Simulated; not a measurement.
## Single-point calculation, with input and output: H$_{2}$Cl$_{2}$

H$_{2}$Cl$_{2}$, SMILES Cl.Cl, computed with PBE0/6-31G*, RKS.

The geometry comes from this level: GFN2-xTB.

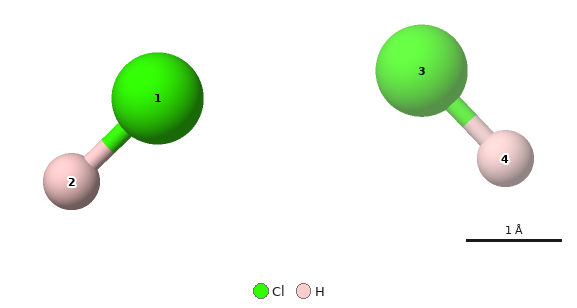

Figure 1. The input geometry (ball-and-stick view, seen at a tilt; atoms are numbered from 1 in the order of the input).

## The input
```yaml
crystal:
  periodic: [false, false, false]
  atoms:
    - {symbol: Cl, position_ang: [-0.946630, 1.586540, 0.704250]}
    - {symbol: H, position_ang: [-1.981750, 1.736520, -0.028270]}
    - {symbol: Cl, position_ang: [1.627520, -1.051940, -0.439100]}
    - {symbol: H, position_ang: [1.300860, -2.271120, -0.236880]}
basis:
  gaussian: {orbitals: "6-31G*"}
hamiltonian: {xc: pbe0}
```

Run on 1 thread of Intel Xeon @ 2.50GHz (Skylake/Cascade Lake), 189 GiB of memory available, shared host.

Launched with:
```bash
dft run job.yaml --threads 1 --pin off --max-ram 2610MiB --events-out events.jsonl --progress --plain --runs-dir runs
```

## Output
```
Functional definition: PBE0
  name "PBE0"
  parameter a = 0.25
  parameter kappa = 0.804
  parameter beta = 0.06672455060314922
  exchange = (1 - a)*pbe_x(kappa = kappa, mu = beta*pi^2/3) + a*exact_x
  correlation = pbe_c(beta = beta)
395 factors; integrals over basis functions are off by at most 8.7e-4 eV
mean field evaluation 1: about -25067.9194 eV, gradient 1.3e1 eV
mean field evaluation 2: about -25068.1010 eV, gradient 1.2e1 eV
mean field evaluation 4: about -25068.4616 eV, gradient 2.6e-1 eV
mean field evaluation 8: about -25068.5120 eV, gradient 1.6e-3 eV
mean field -25068.51200979 eV, -921.2508243119 hartree, gradient 3.8e-5 eV, S^2 0.000000; 0 other end points of the search recorded, 0 dependent functions left out
reference -25068.51202734 eV, -921.2508249570 hartree; 18, 18 occupied and 24, 24 virtual orbitals, 395 factors
Total energy: -25068.51202734 eV, -921.2508249570 hartree
```

## Results in brief

| quantity | value |
| --- | --- |
| outcome | converged |
| total energy | −921.250825 hartree |
| basis functions | 42 |
| SCF solution under orbital rotations | stable |
| wall time | 1.2 s |
| peak memory | 0.088 GiB |
